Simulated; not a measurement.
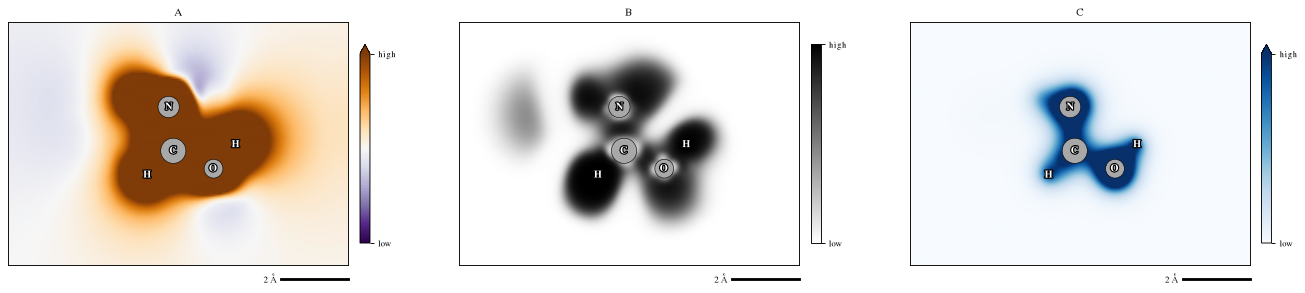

CH₄ClNOSi: 3 fields on the plane of atoms O1, C2 and N3, with unlabelled colour scales. Grey discs cover the atomic cores.

Geometry: PBE0-D4/def2-TZVP.

Theory: RKS PBE0-D4/def2-TZVPP.

```yaml
atoms:
  - { symbol: O, position_ang: [-0.7957, 0.8899, 1.4272] }
  - { symbol: C, position_ang: [-0.1556, 0.7043, 0.2904] }
  - { symbol: N, position_ang: [1.0006, 0.0693, 0.2805] }
  - { symbol: Si, position_ang: [0.1997, -1.6276, -0.3957] }
  - { symbol: Cl, position_ang: [0.3412, -1.1219, -2.4804] }
  - { symbol: H, position_ang: [-0.2637, 0.4960, 2.1353] }
  - { symbol: H, position_ang: [-0.5955, 1.2378, -0.5481] }
  - { symbol: H, position_ang: [1.5535, 0.3185, -0.5353] }
  - { symbol: H, position_ang: [-1.1961, -1.0125, -0.1909] }
```

Question: Which field does each panel show? The fields are: electron density, electron localisation function and electrostatic potential.

Answer: Panel A: electrostatic potential (strongly positive close to the atoms, with negative regions outside electron-rich atoms). Panel B: electron localisation function. Panel C: electron density. From the grid: C–O (1.32 Å): the density is about 2.6 e/Å³ at the midpoint; the ELF peaks at about 0.90 between the atoms; a polar covalent bond. C–N (1.32 Å): ρ at the midpoint is about 2.6 e/Å³; the ELF peaks at about 0.90 between the atoms, as expected for a covalent bond.

Run time: a run of the PBE0-D4/def2-TZVPP single point behind this (9 atoms in its input) needed 2.7 s (wall time) on 4 threads of Arm Neoverse V1. Launch command: `dft run in.yaml --threads 4 --pin off --events-out ev --progress --plain --max-ram 10444MiB`. The host was shared, so the time is rough. The program was a development build.
